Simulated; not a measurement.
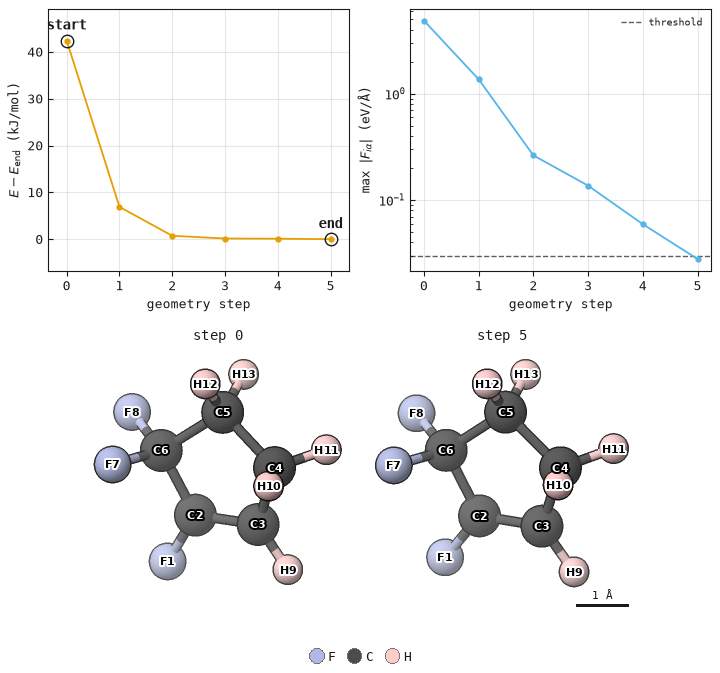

First and last geometry of a relaxation of C5H5F3 (coarse preliminary run), with the history of the run. Style: ball-and-stick. Shown at a tilt.

The start comes from a force field.

Level of theory: RKS PBE-D4/def2-SVP.

Input file:
```yaml
crystal:
  periodic: [false, false, false]
  atoms:
    - {symbol: F, position_ang: [-1.544200, -0.772700, 2.012700]}
    - {symbol: C, position_ang: [-0.763300, -0.423500, 0.991200]}
    - {symbol: C, position_ang: [-0.284300, -1.340200, 0.155300]}
    - {symbol: C, position_ang: [0.725700, -0.689800, -0.837300]}
    - {symbol: C, position_ang: [0.297500, 0.778900, -0.737800]}
    - {symbol: C, position_ang: [-0.287900, 0.970500, 0.676900]}
    - {symbol: F, position_ang: [0.699100, 1.376100, 1.542000]}
    - {symbol: F, position_ang: [-1.230200, 1.902700, 0.666200]}
    - {symbol: H, position_ang: [-0.440200, -2.385300, 0.280700]}
    - {symbol: H, position_ang: [1.701700, -0.885000, -0.552200]}
    - {symbol: H, position_ang: [0.453800, -1.070400, -1.824600]}
    - {symbol: H, position_ang: [1.193900, 1.426100, -0.864300]}
    - {symbol: H, position_ang: [-0.501100, 1.077900, -1.494100]}
basis:
  gaussian: {orbitals: def2-SVP}
hamiltonian: {xc: pbe, dispersion: d4}
relax: {f_tol: 0.03, max_steps: 200}
```

Launched with:
```bash
dft run in.yaml --threads 4 --pin off --events-out ev --progress --plain --max-ram 11315MiB
```

Read the history and describe the run.

Answer. It converged. The energy falls by 42.4 kJ/mol in 5 geometry steps. Largest force component: 4.9 eV/Å at the start, 0.028 eV/Å at the end. F1 moves most after the best rigid fit: 0.15 Å. By element the largest moves are F 0.15 Å, H 0.11 Å, C 0.09 Å. Among the contacts that change: C4–H10 1.035 → 1.113 Å, C3–C4 1.558 → 1.508 Å, C6–F8 1.326 → 1.370 Å, C3–H9 1.064 → 1.099 Å. Among the angles between lasting bonds that change: H10–C4–H11 114.7° → 106.2°, C3–C4–H11 105.6° → 112.7°, F1–C2–C3 120.8° → 127.8°. The run took 12 s on 4 threads of Arm Neoverse V2, on a shared host.
